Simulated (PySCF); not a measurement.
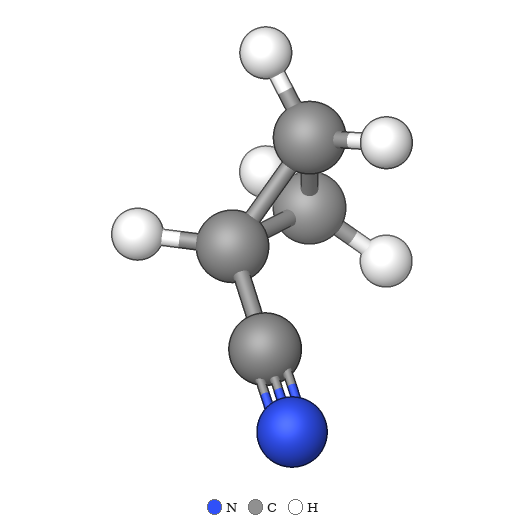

A ball-and-stick model of a molecule.

Computed geometry: GFN2-xTB optimisation. No frequency run is at hand to confirm it as a minimum.

What does the picture show?

Formula C4H5N. As SMILES it reads `N#CC1CC1`. Independent rings (smallest set): 1 of 3 members. Among its groups: nitrile. The point group is Cs. Coordination, clear cases only: 1 C linear.

The parts below concern this one geometry. Atoms keep their numbers from picture to picture.

Ring current

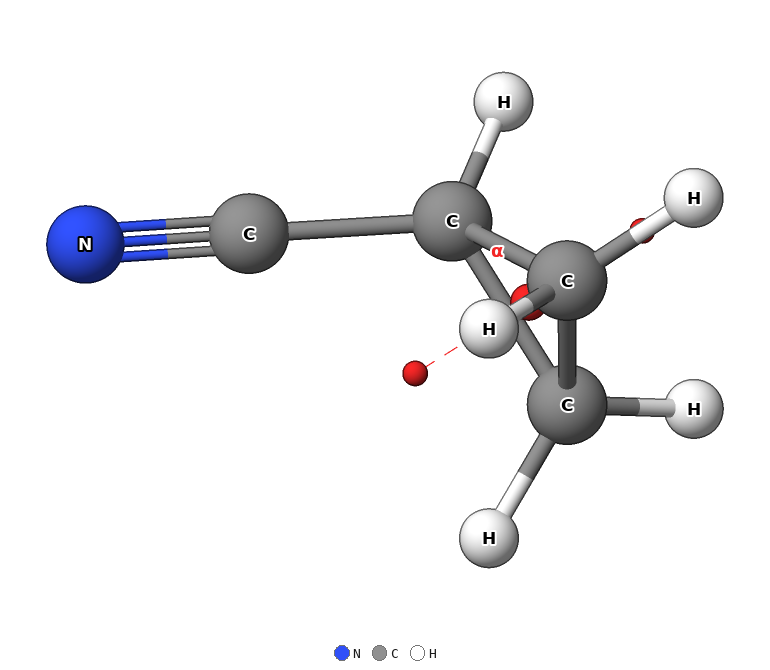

The small points mark where nucleus-independent chemical shifts (NICS) were computed: at the centre of each lettered ring and 1 Å above and below it. No frequency run is at hand to confirm it as a minimum. Method: GIAO PBE0/pcSseg-1 NMR shielding, non-relativistic, gas phase (PySCF 2.14.0).

Give NICS(0), NICS(1) and the out-of-plane component NICS(1)zz for each ring (means of the two sides).

```csv
ring,members,NICS(0),NICS(1),NICS(1)zz
α,C3,−44.3,−8.7,−23.2
```

Values in ppm.

Electronic properties

No frequency run is at hand to confirm it as a minimum. Level of theory: PBE0/pcSseg-1, gas phase (PySCF 2.14.0).

What does the calculation give?

- dipole moment: 4.29 D
- HOMO energy (Kohn–Sham orbital): −8.60 eV
- LUMO energy (Kohn–Sham orbital): 0.55 eV
- HOMO–LUMO gap: 9.15 eV

Charges

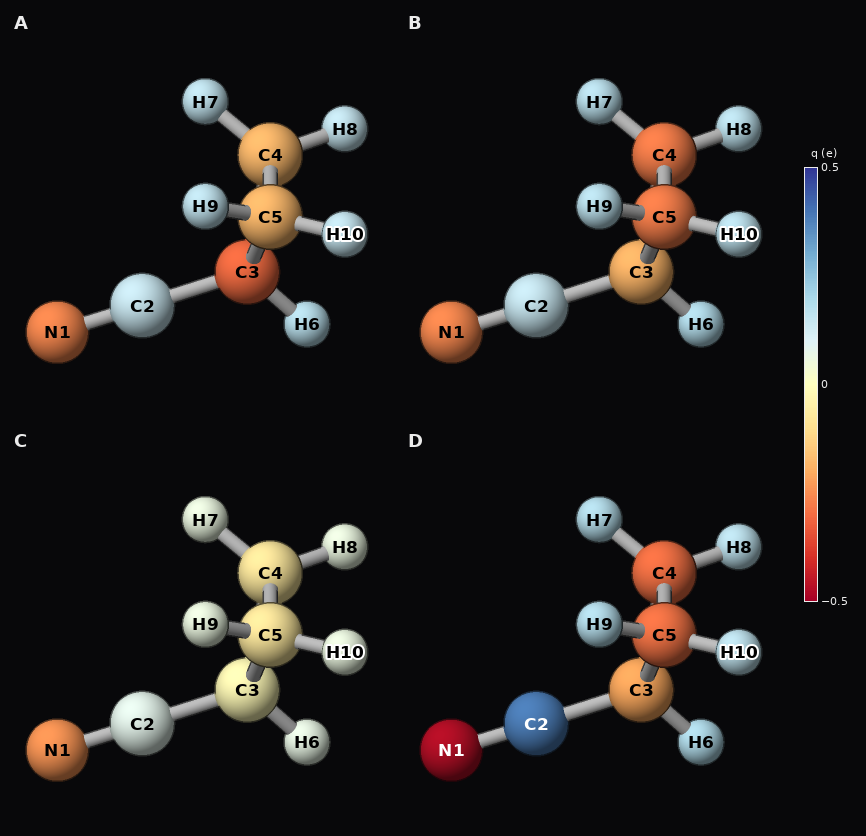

Atomic charges of one calculation by 4 schemes, on one colour scale. No frequency run is at hand to confirm it as a minimum. Method: PBE0/pcSseg-1 (PySCF 2.14.0).

> The schemes are ESP-fitted, Hirshfeld, IAO, Mulliken. Which panel shows which?

A Mulliken, B IAO, C Hirshfeld, D ESP-fitted.

List the charges (e), one line for each set of equivalent atoms.

| atom | Mulliken | IAO | Hirshfeld | ESP-fitted |
| --- | --- | --- | --- | --- |
| N1 | −0.26 | −0.26 | −0.24 | −0.47 |
| C2 | 0.14 | 0.14 | 0.08 | 0.38 |
| C3 | −0.30 | −0.18 | −0.02 | −0.20 |
| C4, C5 | −0.17 | −0.27 | −0.07 | −0.29 |
| H6 | 0.17 | 0.18 | 0.07 | 0.19 |
| H7, H9 | 0.15 | 0.17 | 0.06 | 0.18 |
| H8, H10 | 0.14 | 0.16 | 0.06 | 0.16 |

NMR shielding

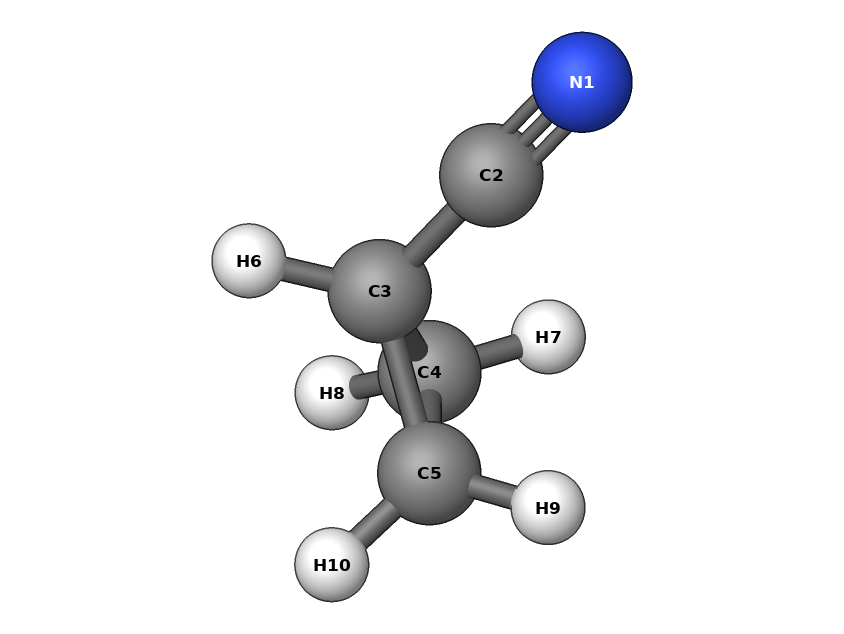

The questions are on isotropic NMR shieldings of the C atoms. No frequency run is at hand to confirm it as a minimum. Properties computed with GIAO PBE0/pcSseg-1 NMR shielding, non-relativistic, gas phase (PySCF 2.14.0).

Give the isotropic NMR shieldings of the C atoms atom by atom.

| atom | σ (ppm) |
| --- | --- |
| C2 | 60.2 |
| C3 | 189.7 |
| C4 | 176.9 |
| C5 | 176.9 |

Mulliken values depend strongly on the basis set and can even reverse the polarity of a bond.

Run time: the PBE0/pcSseg-1 NMR shielding run behind this (10 atoms in its input) took 6.9 s on one thread (processor not recorded).
